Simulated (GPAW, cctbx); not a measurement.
# Spherical atoms fitted to a bonded crystal: TiO₂

TiO₂ (space group P4₂/mnm, No. 136), a = 4.648 Å and c = 2.972 Å. X-ray intensities were simulated from a density by PBE in GPAW (a 550 eV cutoff and 4 × 4 × 6 k-points), with known thermal motion and noise (60,000 counts for the strongest reflection, and 1 % on top), and then refined in cctbx with spherical atoms, as is usual. The goodness of fit tells how far the misfit exceeds the noise, for three ranges of the data; d is the spacing of the reflecting planes.

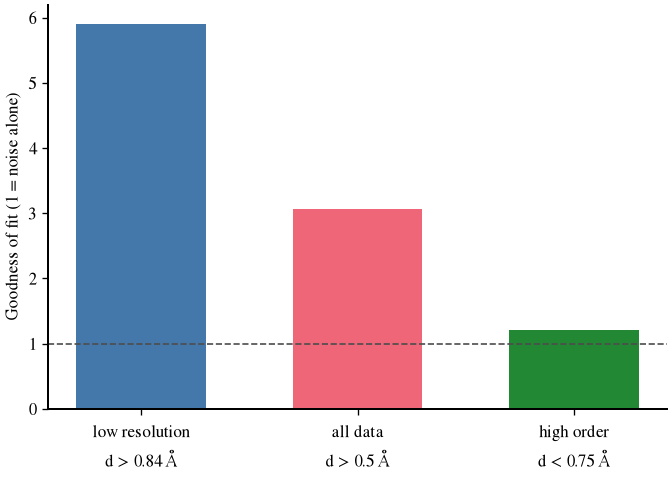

With the low-resolution data alone the goodness of fit is 5.9, with the high-order data 1.2. The shared and shifted outer electrons show at low angles; at high angles the cores do nearly all of the scattering, and they stay spherical. In all three fits the displacement parameters stay within 5 % or three standard uncertainties of the true ones.

| data | unique reflections | goodness of fit | R1 (%) |
| --- | --- | --- | --- |
| low resolution | 41 | 5.90 | 0.94 |
| all data | 167 | 3.06 | 0.68 |
| high order | 114 | 1.22 | 0.47 |

Measured cost of the runs behind these results (TiO2), on shared hosts:

| program | run | level | atoms | k-mesh | cutoff | hardware | runs | wall time |
| --- | --- | --- | --- | --- | --- | --- | --- | --- |
| GPAW | SCF and density | PBE | 6 | 6×4×4 | 550 eV | 4 MPI ranks of Arm Neoverse V2 | 1 | 16 s |
| cctbx | simulated reflections | – | – | – | – | 1 thread of Arm Neoverse V2 | 1 | 0.24 s |
| cctbx | refinement | – | – | – | – | 1 thread of Arm Neoverse V2 | 3 | 0.34 to 0.35 s each |

Each time is that of one step. Some steps read the files of earlier runs, which need not all be listed here.
